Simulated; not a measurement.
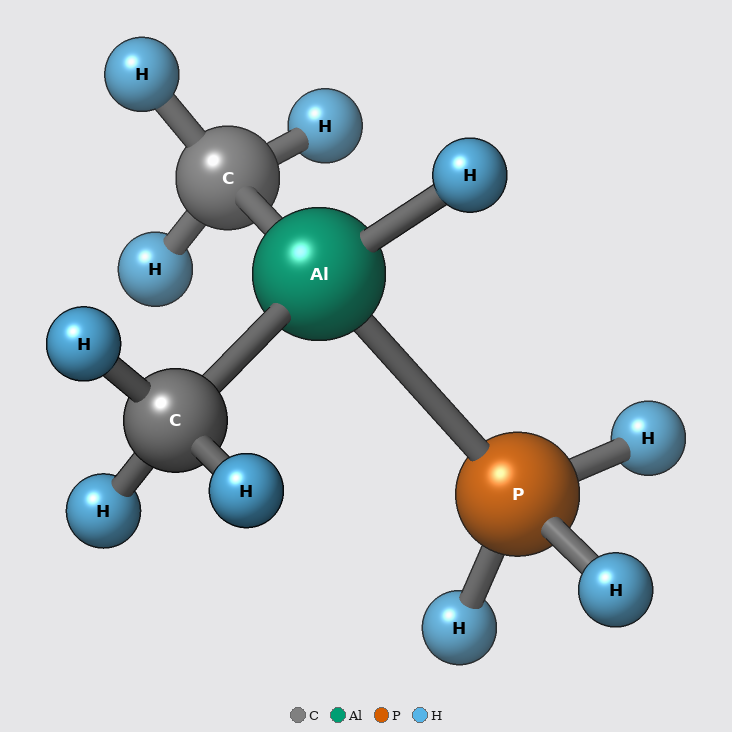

Ball-and-stick drawing of a structure. Every bond is drawn as one stick, whatever its order.

The geometry was computed by an optimisation with PBE0-D4/def2-TZVP.

> Which formula does it have?

C2H10AlP, 14 atoms: 2 carbon, 10 hydrogen, 1 aluminium and 1 phosphorus.

> What is the point group of this geometry?

Cs.

> How many bonds of each kind are drawn?

6 C–H, 3 P–H, 2 C–Al, 1 Al–P, 1 Al–H.

> How many sets of symmetry-equivalent atoms are there?

9: 2 C, 1 Al, 1 P, 2 H, 2 H, 2 H, 1 H, 2 H, 1 H.

More results for the same structure follow; atom numbers are the same in all pictures, views and colours differ.

**Geometry**

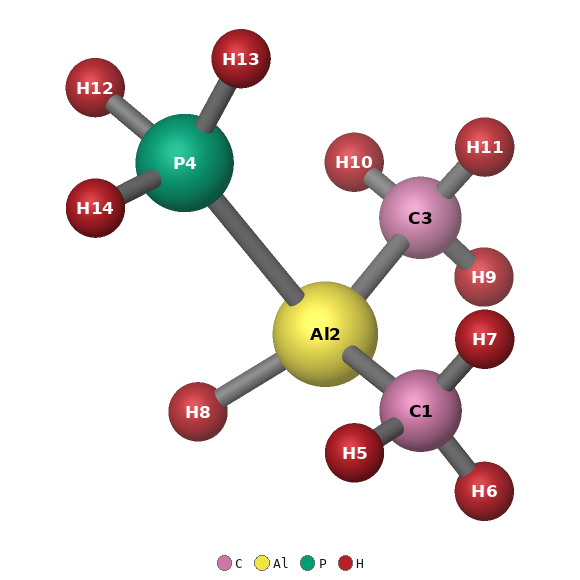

Which atoms are bonded, and how long are the bonds?

```tsv
bond	length (Å)
C1–Al2	1.973
C1–H5	1.094
C1–H6	1.096
C1–H7	1.095
Al2–C3	1.973
Al2–P4	2.555
Al2–H8	1.608
C3–H9	1.096
C3–H10	1.094
C3–H11	1.095
P4–H12	1.410
P4–H13	1.412
P4–H14	1.410
```

**Levels of theory compared**

Program: an electronic-structure code.

At this fixed geometry, give dipole (D) at these levels: B3LYP-D4/def2-TZVPP; PBE-D4/def2-TZVPP; PBE0-D4/def2-TZVP; r2SCAN-D4/def2-TZVPP; ωB97M-V/def2-TZVPP.

| level | dipole (D) |
| --- | --- |
| B3LYP-D4/def2-TZVPP | 3.63 |
| PBE-D4/def2-TZVPP | 3.55 |
| PBE0-D4/def2-TZVP | 3.71 |
| r2SCAN-D4/def2-TZVPP | 3.69 |
| ωB97M-V/def2-TZVPP | 3.65 |

**Vibrations**

Harmonic vibrations computed with RKS PBE0-D4/def2-TZVP at a stationary point of the same level.

> List the wavenumbers.

36 modes: 77, 94, 99, 112, 120, 160, 227, 299, 334, 506, 532, 571, 594, 657, 711, 730, 753, 991, 1119, 1120, 1212, 1214, 1442, 1445, 1449, 1452, 1830, 2461, 2479, 2485, 3027, 3027, 3100, 3100, 3113, 3113 cm⁻¹.

**Thermal motion**

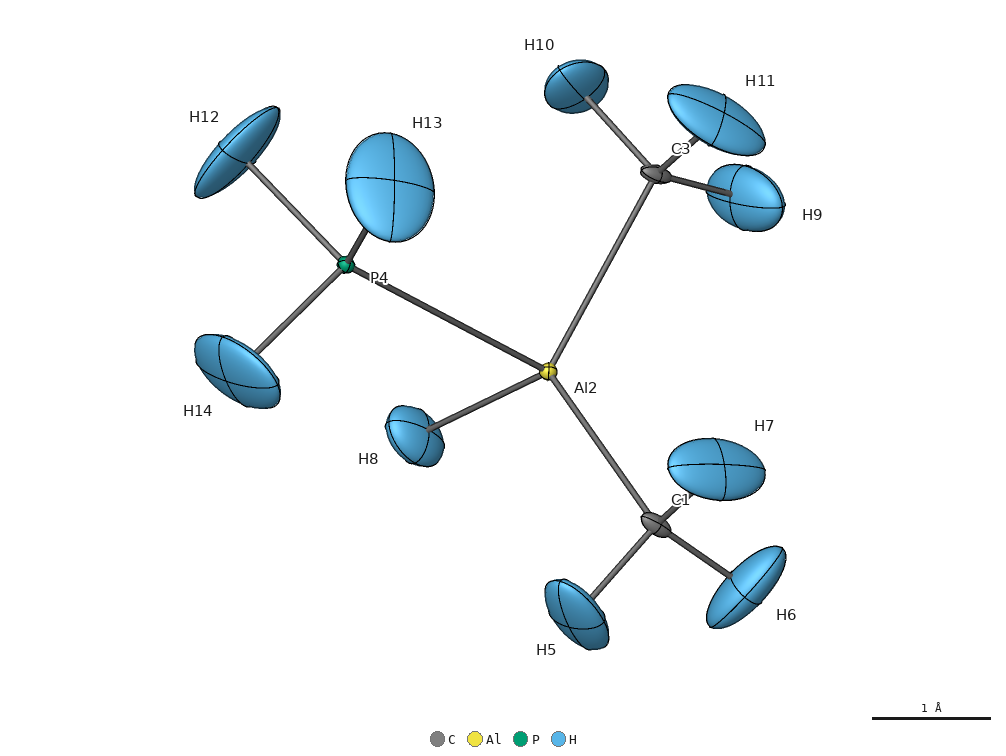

Displacement ellipsoids at the 50 % level, from the internal vibrations of the free molecule (harmonic, no overall translation or rotation; no half-axis is drawn under 0.075 Å). Vibrations computed with RKS PBE0-D4/def2-TZVP. Temperature: 100 K.

> Which atom has the largest mean-square displacement?

H13, with U_eq = 0.0620 Å².

> Does H13 move more along its bond or across it?

Across it: the root-mean-square amplitude is 0.084 Å along the bond and up to 0.338 Å across, since bending and torsion are softer than stretching.

Give the displacement parameters, one line for each set of equivalent atoms.

| atom | U_eq (Å²) | rms amplitudes (Å) |
| --- | --- | --- |
| C1, C3 | 0.0053 | 0.038, 0.055, 0.108 |
| Al2 | 0.0022 | 0.039, 0.047, 0.054 |
| P4 | 0.0016 | 0.019, 0.045, 0.049 |
| H5, H10 | 0.0434 | 0.090, 0.179, 0.300 |
| H6, H9 | 0.0458 | 0.116, 0.183, 0.301 |
| H7, H11 | 0.0460 | 0.082, 0.180, 0.314 |
| H8 | 0.0287 | 0.103, 0.167, 0.218 |
| H12, H14 | 0.0595 | 0.091, 0.243, 0.334 |
| H13 | 0.0620 | 0.083, 0.254, 0.338 |

Cost: 6 timed runs behind this (inputs of 14 atoms) took 2 s to 3 min of wall time each (median 5.5 s), on 4 threads of Arm Neoverse V1. Of these: PBE-D4/def2-TZVPP single point, 2.9 s; B3LYP-D4/def2-TZVPP single point, 5.5 s; r2SCAN-D4/def2-TZVPP single point, 5.5 s; wB97M-V/def2-TZVPP single point, 13 s; PBE0-D4/def2-TZVP vibrational analysis, 3 min. Launch command: `dft run in.yaml --threads 4 --pin off --events-out ev --progress --plain --max-ram 10444MiB`. Each time covers all that its run computed. The hosts were shared, and the program was a development build.
